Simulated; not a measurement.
```xyz
11
charge 0, multiplicity 1
N     0.0550    0.1521   -2.7341
N     0.4346   -0.8631   -2.6217
C     0.8832   -0.6515    0.9636
C    -0.4741   -0.7979    0.9196
N    -0.9576    0.4509    0.6403
C     0.1076    1.2815    0.5278
N     1.2339    0.6471    0.7190
H     1.6246   -1.4109    1.1571
H    -1.1191   -1.6495    1.0563
H    -1.9236    0.7029    0.5298
H     0.0016    2.3326    0.3051
```

Geometry: a pair of rigid molecules at a changed separation.

Describe the molecule in this file.

Formula C₃H₄N₄. SMILES: `N#N.c1c[nH]cn1`. Judged by distances it falls into 2 fragments: N2, C3H4N2. Independent rings (smallest set): 1 of 5 members, 1 of them aromatic. Coordination: 3 C trigonal planar; 1 N trigonal planar; 1 N bent.

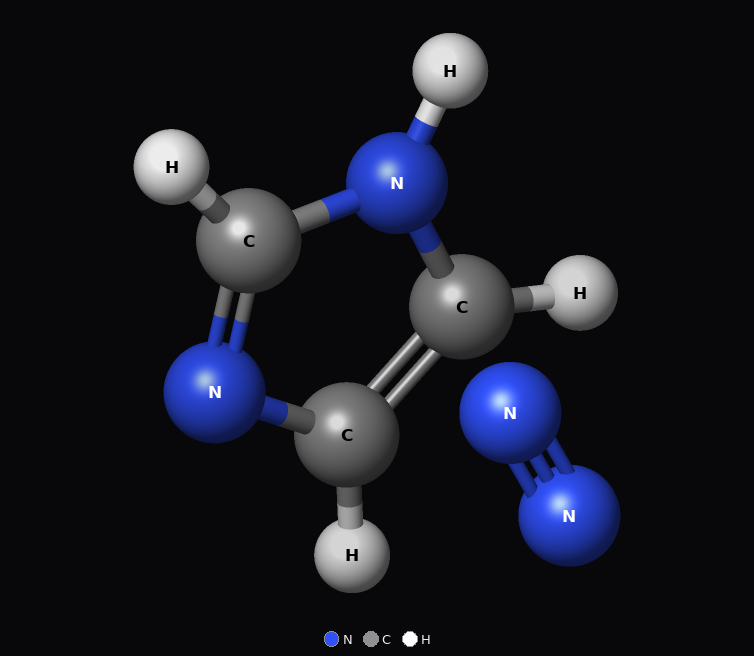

(Drawn from a calculation with the program.)

Timing: the PBE0-D4/def2-TZVPPD run behind this (11 atoms in its input) took 9.5 s on one NVIDIA H100 GPU, with 2 threads (processor not recorded). The GPU was shared, so the time is rough. The program was a development build.
